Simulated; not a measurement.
The calculation's input:

```
crystal:
  lattice:
    - [1.6378004059, 0.9455845052, 9.5785752608]
    - [-1.6378004059, 0.9455845052, 9.5785752608]
    - [0.0, -1.8911690104, 9.5785752608]
  atoms:
    - { symbol: W, position: [0.6374447664, 0.6374447664, 0.6374447664] }
    - { symbol: W, position: [0.3625552336, 0.3625552336, 0.3625552336] }
    - { symbol: Cl, position: [0.9035559383, 0.9035559383, 0.9035559383] }
    - { symbol: Cl, position: [0.0964440617, 0.0964440617, 0.0964440617] }
basis:
  ecutwfc: 420
kpoints:
  mp_grid: { grid: [12, 12, 12] }
hamiltonian:
  xc: pbe
scf:
  occupations: { method: gaussian, width: 0.1 }
output:
  forces: true
  stress: true
  eigenvalues: true
  write_density: true
  write_potential: true
  elf: true
  volumetric_format: npy
relax:
  adjacent_minimum: "off"
  f_tol: 0.01
  max_steps: 80
  cell: { stress_tol: 0.05 }
```

Command:

```sh
dft run input.yaml --threads 1 --pin off --max-ram 2560MiB --backend cpu --events-out ev --progress --plain --runs-dir out
```

Below, planes, directions and counts refer to the conventional cell (a = 3.28 Å, b = 3.28 Å, c = 28.74 Å, α = 90.00°, β = 90.00°, γ = 120.00°).

The fields are those of the run's last geometry, not of the input's.

Space group R-3m; a generated structure, not necessarily the stable one.

All numbers below come from an electronic-structure code, DFT PBE, scalar-relativistic, plane waves, PAW.

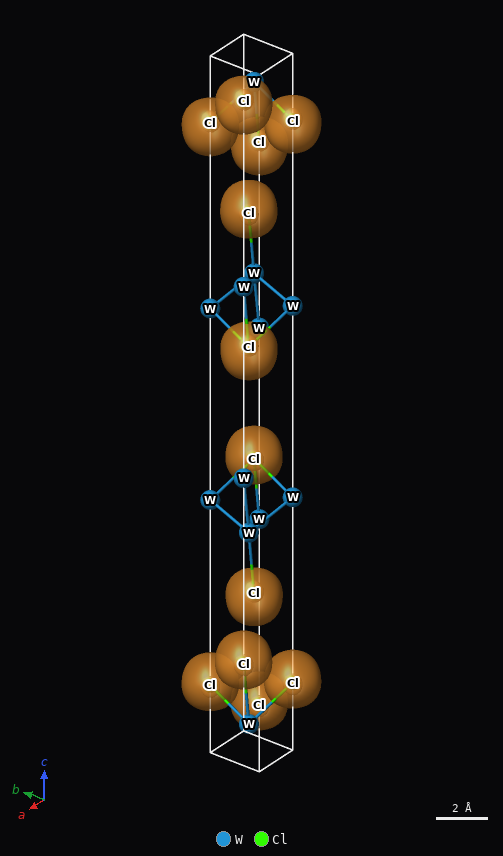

WCl. Isosurface of the electron localisation function at 0.7 (orange), seen at an oblique angle. Core shells and regions of very low density are left out. Sticks mark near contacts.

Core electrons are frozen (PAW), and the valence fields are smoothed inside the atomic spheres.

Describe the localisation domains.

At this value the surface marks out six regions wrapped around Cl (the valence shell of each), counted in one cell of 12 atoms. Any copies at cell faces, edges or corners count once.

Values along some short contacts:
W–W (2.53 Å): the ELF reaches about 0.50 near the midpoint. W–Cl (2.70 Å): the ELF peaks at about 0.85 in the valence shell of Cl, 0.8 Å from its nucleus, and drops to about 0.20 between the two atoms.

Cost: the PBE cell relaxation behind this (4 atoms in its input) took 57 s of wall time on one thread of Arm Neoverse V2, with a peak memory of 0.6 GiB. The host was shared with other jobs. The program was a development build.
